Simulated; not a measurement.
# Layer-resolved density of states of F/Fe(100)

The density of states of F/Fe(100), projected onto the atoms of each layer (PBE, 5 × 5 k-points in the plane). Symbols along the top name the layers, the dashed line is the Fermi level. The brightest or darkest 1 % of values share one colour.

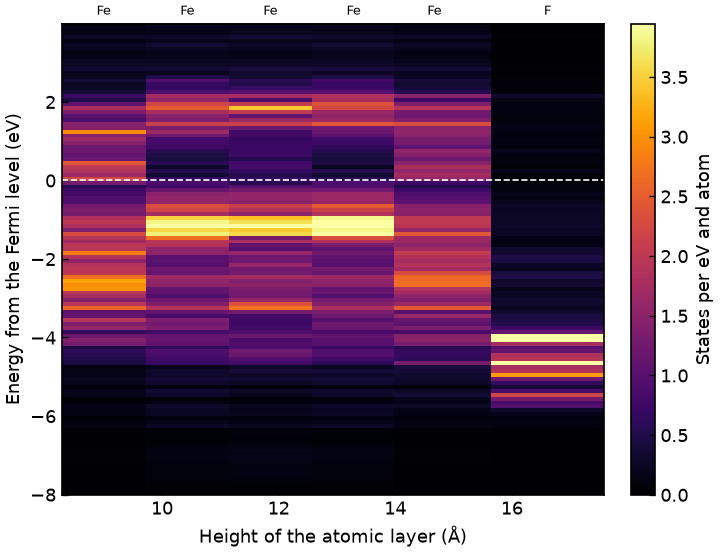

The filled F states in this window gather around −4.3 eV: 67 % of them lie within 0.75 eV of it. Within 1 eV of the Fermi level the Fe layers at 9.0 and 14.7 Å have the most states, 1.37 per eV and atom, and the F layer at 16.6 Å (one atom a cell, where full layers have four) the fewest, 0.14. There is one F atom to 32.9 Å² of surface. F sits on the upper face alone, on top of metal atoms; whether it would rather sit elsewhere isn't told here. The lower face is bare.

Values given without a source come from calculations.

Cost of the run (relaxation of atoms and DOS, PBE, spin-polarised, Fe20F, 21 atoms, k-mesh 5×5×1, cutoff 420 eV): 12 min of wall time on 4 threads of Arm Neoverse V2, shared host.
